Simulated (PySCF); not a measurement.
## Excited-state calculation, with input and output: C$_{5}$H$_{5}$NOSe

The run: excited-state calculation of C$_{5}$H$_{5}$NOSe. Method and program: TDA PW91/cc-pVDZ, vertical, gas phase, core orbitals frozen in the response (PySCF 2.14.0).

The geometry comes from this level: GFN2-xTB. It belongs to a series of runs on one base structure; here: PW91/cc-pVDZ; 1 states, TDA; aux def2-qzvpp-jkfit.

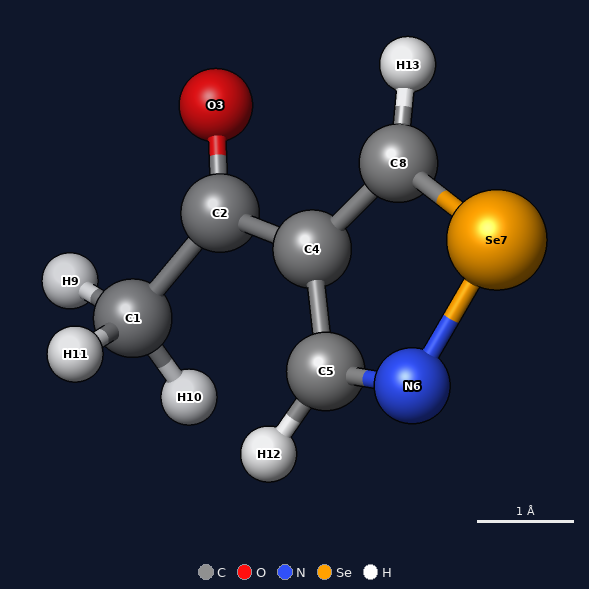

Fig. 1: The input geometry (ball-and-stick view, seen at a tilt; atoms are numbered from 1 in the order of the input). Bond lengths as drawn: C–C 1.38 to 1.51 Å, C–H 1.07 to 1.09 Å, C–N 1.30 Å, C–O 1.21 Å, C–Se 1.83 Å and N–Se 1.78 Å.

**Results in brief**

- outcome: converged
- total energy: −2725.072445 hartree
- HOMO: −5.59 eV
- LUMO: −2.57 eV
- dipole moment: 0.80 D
- mean polarisability: 79.56 a.u.
- lowest singlet excitation: 3.13 eV
- hardware: 1 CPU thread, shared host
- wall time: 38 s
- peak memory: 0.49 GiB

**Remarks**

Settings chosen away from the usual ones: PW91/cc-pVDZ; 1 states, TDA; aux def2-qzvpp-jkfit. Spin–orbit coupling is left out, which matters for the heavy atoms.

**Input**
```
{"job": {"kind": "uv", "xc": "PW91", "basis": "cc-pVDZ", "nstates": 1, "ntriplets": 5, "tda": true, "scf": {"aux": "def2-qzvpp-jkfit"}}, "charge": 0, "multiplicity": 1}
C     -1.911313    -0.371873     0.087927
C     -0.878707     0.702377    -0.143237
O     -1.177181     1.851184    -0.379544
C      0.531085     0.271483    -0.063808
C      1.009897    -1.037182     0.219447
N      2.293371    -1.232766     0.253805
Se     3.178997     0.277235    -0.084056
C      1.579100     1.143806    -0.262358
H     -2.905702     0.057874    -0.000956
H     -1.792227    -1.166518    -0.645504
H     -1.789527    -0.796898     1.081939
H      0.374918    -1.887514     0.410310
H      1.482901     2.189279    -0.491694
```

The first line tells a small driver script what to run in PySCF; the rest is the geometry in Å.

Launched with:
```bash
OMP_NUM_THREADS=1 python <driver script> task.json out
```

**Log**
```
final grid: 118176 points
cycle   1  E = -2724.8724078752  dE =  5.079e-01  |g| = 9.484e-01  |ddm| = 7.778e+00
cycle   2  E = -2721.3658653000  dE =  3.507e+00  |g| = 2.926e+00  |ddm| = 6.066e+00
cycle   3  E = -2724.7413090220  dE = -3.375e+00  |g| = 1.034e+00  |ddm| = 5.644e+00
cycle   4  E = -2725.0445778356  dE = -3.033e-01  |g| = 3.095e-01  |ddm| = 1.457e+00
cycle   5  E = -2725.0380828903  dE =  6.495e-03  |g| = 3.642e-01  |ddm| = 8.089e-01
cycle   6  E = -2725.0666550790  dE = -2.857e-02  |g| = 1.444e-01  |ddm| = 6.176e-01
cycle   7  E = -2725.0719160211  dE = -5.261e-03  |g| = 4.593e-02  |ddm| = 2.631e-01
cycle   8  E = -2725.0723429626  dE = -4.269e-04  |g| = 1.829e-02  |ddm| = 8.419e-02
cycle   9  E = -2725.0724042753  dE = -6.131e-05  |g| = 1.232e-02  |ddm| = 4.526e-02
cycle  10  E = -2725.0724413881  dE = -3.711e-05  |g| = 3.354e-03  |ddm| = 2.278e-02
cycle  11  E = -2725.0724445645  dE = -3.176e-06  |g| = 1.077e-03  |ddm| = 7.878e-03
cycle  12  E = -2725.0724448604  dE = -2.959e-07  |g| = 3.179e-04  |ddm| = 2.314e-03
cycle  13  E = -2725.0724448712  dE = -1.076e-08  |g| = 2.465e-04  |ddm| = 1.020e-03
cycle  14  E = -2725.0724448879  dE = -1.671e-08  |g| = 4.573e-05  |ddm| = 4.433e-04
cycle  15  E = -2725.0724448884  dE = -4.811e-10  |g| = 2.010e-05  |ddm| = 1.032e-04
converged SCF energy = -2725.0724448884

Static polarisability (au): isotropic 79.556, principal 40.526 80.729 117.412

Singlet excitations
state   eV       nm        f      main configurations
  1   3.1311    396.0   0.00001   H->L 0.99

Triplet excitations (Tamm-Dancoff, eV): 2.8297 3.5699 3.7768 3.8897 4.1312
```

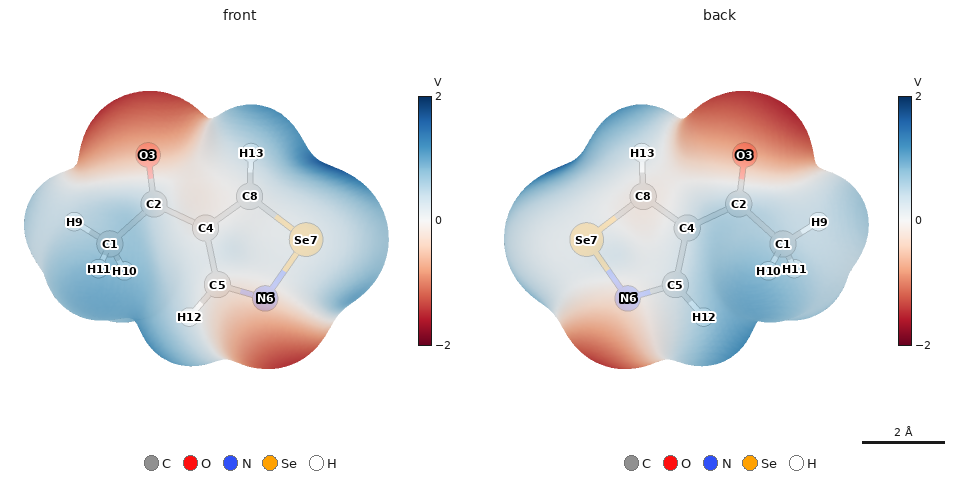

Fig. 2: The molecular electrostatic potential painted on the density surface at 0.002 e/bohr³, seen at a tilt and from behind; the colour scale runs from red (negative) to blue (positive).

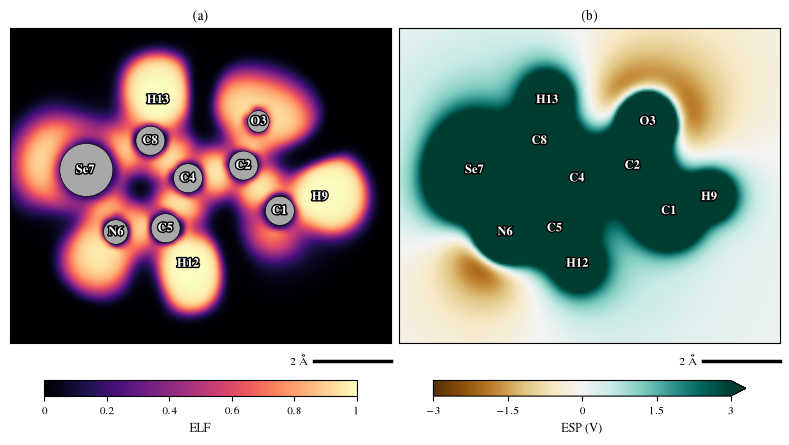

Fig. 3: (a) electron localisation function; (b) molecular electrostatic potential on the plane of atoms C1, C2 and O3. Grey discs, where drawn, cover atomic cores. C–O (1.21 Å): the ELF peaks at about 0.85 between the atoms; a double or triple bond. C–N (1.30 Å): the ELF peaks at about 0.90 between the atoms; a multiple bond by its length, whose ELF region spreads away from the axis. C–C (1.38 Å): the ELF peaks at about 0.90 between the atoms, which marks a shared electron pair. Se–N (1.78 Å): the ELF peaks at about 0.80 between the atoms, which marks localised, shared-pair bonding. C–Se (1.83 Å): the ELF peaks at about 0.85 between the atoms (localised, shared-pair bonding).

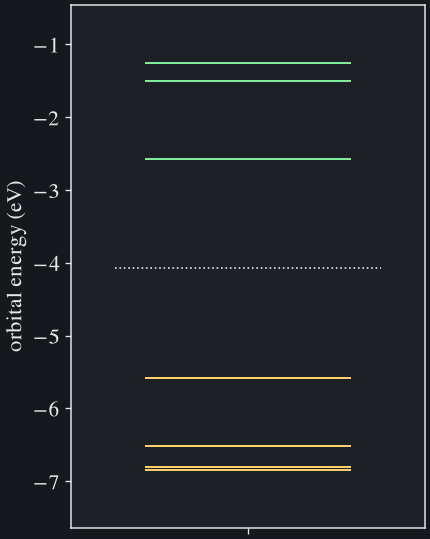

Fig. 4: Orbital energies near the frontier; the dotted line parts filled from empty levels, and levels within 0.02 eV of each other stand side by side. Highest filled −5.59 eV, lowest empty −2.57 eV, 3.02 eV apart.

Hardware used: one thread of Arm Neoverse V1. The machine was shared with other jobs.
